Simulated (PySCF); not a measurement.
# C₆H₈OSi− (doublet): open-shell or spin-flip excitations

What do calculations give for the open-shell or spin-flip excitations of C₆H₈OSi− (doublet) (`C=CC1=CC=C[SiH2]O1`)?

Programs: PySCF 2.14.0, with routines of our own; each step states its level. All values are computed. Atoms count from 0.

## (1) The system as given

16 atoms, charge -1, multiplicity 2; geometry from: GFN2-xTB.

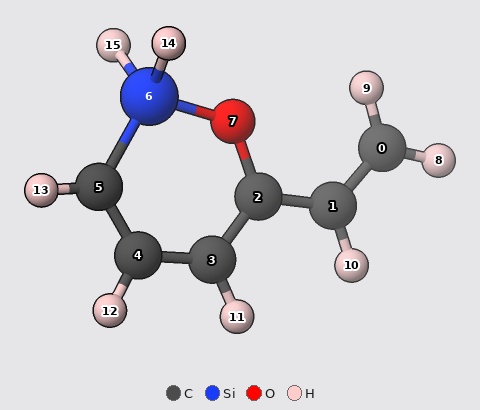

The starting geometry (carbon dark grey, silicon blue, oxygen red, hydrogen pink).

## (2) Open-shell or spin-flip excitations: unrestricted TDA B3LYP/def2-SVPD in water

What the job is given:

```
{"job": {"kind": "uabs", "xc": "B3LYP", "basis": "def2-SVPD", "nstates": 10, "tda": true, "solvent": "water", "pol": false}, "charge": -1, "multiplicity": 2}
C      2.657786     0.917468     0.998136
C      2.025455     0.188792     0.033640
C      0.639873    -0.021482    -0.092233
C      0.086389    -0.788960    -1.120968
C     -1.267621    -1.042272    -1.312223
C     -2.286678    -0.565203    -0.497365
Si    -1.784340     0.469940     0.921997
O     -0.161558     0.571430     0.859453
H      3.731567     1.024734     1.014328
H      2.101826     1.409937     1.776339
H      2.633210    -0.289237    -0.730196
H      0.793154    -1.216632    -1.824516
H     -1.532798    -1.663570    -2.169740
H     -3.310646    -0.825341    -0.739252
H     -2.079829    -0.046929     2.290151
H     -2.253390     1.886269     0.940086
```

With the program's defaults for keys left out, this is: unrestricted TDA B3LYP/def2-SVPD, vertical, IEF-PCM water (non-equilibrium linear response), core orbitals frozen in the response.

The run is started by

```console
$ OMP_NUM_THREADS=1 python excited_run.py task.json out
```

The driver reads the jobs from task.json and runs them one after another.

Output:

```text
coarse grid: 14192 points
cycle   1  E = -597.7021967289  dE =  1.070e+00  |g| = 5.804e-01  |ddm| = 7.390e+00
cycle   2  E = -597.5271944792  dE =  1.750e-01  |g| = 8.733e-01  |ddm| = 2.657e+00
cycle   3  E = -597.8597356612  dE = -3.325e-01  |g| = 1.182e-01  |ddm| = 1.589e+00
cycle   4  E = -597.8653631681  dE = -5.628e-03  |g| = 3.565e-02  |ddm| = 3.045e-01
cycle   5  E = -597.8659985993  dE = -6.354e-04  |g| = 8.963e-03  |ddm| = 8.638e-02
cycle   6  E = -597.8660388797  dE = -4.028e-05  |g| = 5.423e-03  |ddm| = 3.232e-02
cycle   7  E = -597.8660608684  dE = -2.199e-05  |g| = 1.508e-03  |ddm| = 1.546e-02
cycle   8  E = -597.8660667941  dE = -5.926e-06  |g| = 8.539e-04  |ddm| = 1.157e-02
final grid: 133360 points
cycle   9  E = -597.9693253821  dE = -3.809e-05  |g| = 4.087e-03  |ddm| = 1.861e-01
cycle  10  E = -597.9693186538  dE =  6.728e-06  |g| = 5.599e-03  |ddm| = 2.339e-02
cycle  11  E = -597.9693342549  dE = -1.560e-05  |g| = 7.700e-04  |ddm| = 1.266e-02
cycle  12  E = -597.9693345466  dE = -2.917e-07  |g| = 1.357e-04  |ddm| = 1.570e-03
cycle  13  E = -597.9693345679  dE = -2.128e-08  |g| = 6.245e-05  |ddm| = 6.795e-04
cycle  14  E = -597.9693345738  dE = -5.851e-09  |g| = 4.202e-05  |ddm| = 3.109e-04
cycle  15  E = -597.9693345765  dE = -2.752e-09  |g| = 1.845e-05  |ddm| = 2.225e-04
cycle  16  E = -597.9693345771  dE = -5.334e-10  |g| = 8.479e-06  |ddm| = 1.248e-04
converged SCF energy = -597.9693345771

<S^2> of the reference = 0.7635 (exact 0.7500)

Excitations
state   eV       nm        f      <S^2>   main configurations
  1   2.2240    557.5   0.00125   0.772   Ha->La 0.99
  2   2.3841    520.0   0.00077   0.764   Hb->Lb 0.54, Ha->L+1a 0.45
  3   2.7762    446.6   0.00344   0.782   Ha->L+2a 0.97
  4   3.1618    392.1   0.00031   0.772   Ha->L+3a 0.84, Ha->L+4a 0.13
  5   3.1994    387.5   0.70266   0.794   Ha->L+1a 0.51, Hb->Lb 0.41
  6   3.2076    386.5   0.00412   0.777   Ha->L+4a 0.85, Ha->L+3a 0.13
  7   3.5472    349.5   0.00249   0.778   Ha->L+5a 0.95
  8   3.7990    326.4   0.00051   0.781   Ha->L+6a 0.96
  9   3.9928    310.5   0.00028   1.851   Hb->L+1b 0.98
 10   4.0178    308.6   0.00132   1.293   Ha->L+7a 0.58, Hb->L+4b 0.16, H-1b->Lb 0.10, H-1a->L+1a 0.10
```

It took 79 s on 1 thread of Arm Neoverse V2, shared host; peak memory 0.92 GiB.

From this job:

```
quantity  value
    ⟨S²⟩  0.763
```

Löwdin spin populations:

C0 0.25; C1 0.04; C2 0.15; C3 0.07; C4 0.11; C5 0.21; Si6 0.04; O7 0.05; H8 0.03; H9 0.03; H10 0.00; H11 0.00; H12 0.00; H13 0.02; H14 0.00; H15 0.00

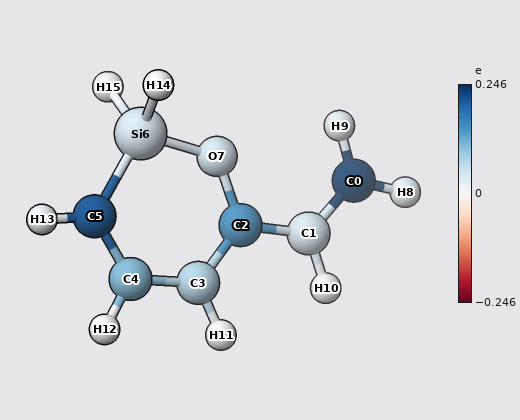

Löwdin spin populations, as colours on the atoms.

With diffuse functions Löwdin's scheme smears the spin, so small populations can have the wrong sign.

## (3) Open-shell or spin-flip excitations: unrestricted TDA B3LYP/def2-SVPD

The job, as its differences from that of step 2:

```diff
@@ -1,2 +1,2 @@
-{"job": {"kind": "uabs", "xc": "B3LYP", "basis": "def2-SVPD", "nstates": 10, "tda": true, "solvent": "water", "pol": false}, "charge": -1, "multiplicity": 2}
+{"job": {"kind": "uabs", "xc": "B3LYP", "basis": "def2-SVPD", "nstates": 10, "tda": true}, "charge": -1, "multiplicity": 2}
 C      2.657786     0.917468     0.998136
```

Method: unrestricted TDA B3LYP/def2-SVPD, vertical, gas phase, core orbitals frozen in the response.

Output:

```text
coarse grid: 14192 points
cycle   1  E = -597.6117631655  dE =  1.160e+00  |g| = 5.952e-01  |ddm| = 7.334e+00
cycle   2  E = -597.3701148115  dE =  2.416e-01  |g| = 9.567e-01  |ddm| = 3.097e+00
cycle   3  E = -597.7823523995  dE = -4.122e-01  |g| = 1.288e-01  |ddm| = 2.046e+00
cycle   4  E = -597.7888896447  dE = -6.537e-03  |g| = 4.540e-02  |ddm| = 3.419e-01
cycle   5  E = -597.7898936925  dE = -1.004e-03  |g| = 1.158e-02  |ddm| = 1.026e-01
cycle   6  E = -597.7899513068  dE = -5.761e-05  |g| = 7.167e-03  |ddm| = 4.127e-02
cycle   7  E = -597.7899871183  dE = -3.581e-05  |g| = 1.667e-03  |ddm| = 1.996e-02
cycle   8  E = -597.7899934157  dE = -6.297e-06  |g| = 1.401e-03  |ddm| = 1.215e-02
final grid: 133360 points
cycle   9  E = -597.8933016543  dE = -3.384e-05  |g| = 4.844e-03  |ddm| = 1.866e-01
cycle  10  E = -597.8932772840  dE =  2.437e-05  |g| = 8.215e-03  |ddm| = 3.303e-02
cycle  11  E = -597.8933141104  dE = -3.683e-05  |g| = 1.192e-03  |ddm| = 1.961e-02
cycle  12  E = -597.8933149886  dE = -8.782e-07  |g| = 1.805e-04  |ddm| = 2.675e-03
cycle  13  E = -597.8933150178  dE = -2.914e-08  |g| = 1.182e-04  |ddm| = 8.084e-04
cycle  14  E = -597.8933150301  dE = -1.232e-08  |g| = 5.521e-05  |ddm| = 4.254e-04
cycle  15  E = -597.8933150351  dE = -4.981e-09  |g| = 2.723e-05  |ddm| = 2.984e-04
cycle  16  E = -597.8933150361  dE = -1.012e-09  |g| = 1.627e-05  |ddm| = 1.736e-04
cycle  17  E = -597.8933150363  dE = -2.001e-10  |g| = 4.605e-06  |ddm| = 7.044e-05
converged SCF energy = -597.8933150363

Static polarisability (au): isotropic 142.391, principal 82.292 122.377 222.504

<S^2> of the reference = 0.7638 (exact 0.7500)

Excitations
state   eV       nm        f      <S^2>   main configurations
  1   1.8994    652.8   0.00146   0.774   Ha->La 0.95
  2   2.1495    576.8   0.00197   0.782   Ha->L+1a 0.94
  3   2.3642    524.4   0.00102   0.765   Hb->Lb 0.53, Ha->L+4a 0.46
  4   2.4951    496.9   0.00182   0.773   Ha->L+2a 0.97
  5   2.5381    488.5   0.00050   0.773   Ha->L+3a 0.98
  6   2.9753    416.7   0.00073   0.781   Ha->L+5a 0.97
  7   3.1740    390.6   0.00447   0.777   Ha->L+6a 0.98
  8   3.3636    368.6   0.62736   0.797   Ha->L+4a 0.48, Hb->Lb 0.41
  9   3.6679    338.0   0.00019   1.838   Hb->L+1b 0.92
 10   3.7084    334.3   0.00342   0.785   Ha->L+7a 0.98
```

Run time: 1.7 min. Hardware: 1 thread of Arm Neoverse V2, shared host; peak memory 0.9 GiB.

Warnings kept with the result: the highest occupied orbital has positive energy: the anion is not bound at this level.

From this job:

```csv
quantity,value
⟨S²⟩,0.764
```

## (4) Open-shell or spin-flip excitations: unrestricted TDDFT mPW1PW91/LANL2DZ

The job, as its differences from that of step 3:

```diff
@@ -1,2 +1,2 @@
-{"job": {"kind": "uabs", "xc": "B3LYP", "basis": "def2-SVPD", "nstates": 10, "tda": true}, "charge": -1, "multiplicity": 2}
+{"job": {"kind": "uabs", "xc": "mPW1PW91", "basis": "LANL2DZ", "nstates": 15, "tda": false, "grid": 0, "scf": {"max_cycle": 2}}, "charge": -1, "multiplicity": 2}
 C      2.657786     0.917468     0.998136
```

With the program's defaults for keys left out, this is: unrestricted TDDFT mPW1PW91/LANL2DZ, vertical, gas phase, core orbitals frozen in the response.

Output:

```text
final grid: 14192 points
cycle   1  E = -312.2169796526  dE = -1.518e-01  |g| = 5.725e-01  |ddm| = 3.419e+00
cycle   2  E = -312.1390346545  dE =  7.794e-02  |g| = 7.624e-01  |ddm| = 1.775e+00
SCF not converged, last energy = -312.1390346545
```

It took 1.4 s on 1 thread of Arm Neoverse V2, shared host; peak memory 0.45 GiB.

Why it failed: The cap of 2 cycles ended the SCF at a gradient of 7.6e-01. The remedy is to raise the cap. Numbers printed on the way are no properties of the molecule.

## (5) Summary of results

| quantity | value |
| --- | --- |
| lowest and brightest state of nearly pure spin, of 10 (step 2, unrestricted TDA B3LYP/def2-SVPD in water) | 2.22 eV; 3.20 eV, f = 0.703 |
| lowest and brightest state of nearly pure spin, of 10 (step 3, unrestricted TDA B3LYP/def2-SVPD) | 1.90 eV; 3.36 eV, f = 0.627 |
| runs | 1 failed, 0 ended on unsound input |

In words: States whose ⟨S²⟩ lies well above the reference's are mixtures of spin states, an artefact of the unrestricted response, and are left out of the summary. For an anion in the gas phase, states above the energy of detachment are held by the basis alone, so excitations and responses hang on it. The lowest state of nearly pure spin runs from 1.90 to 2.22 eV over the runs.
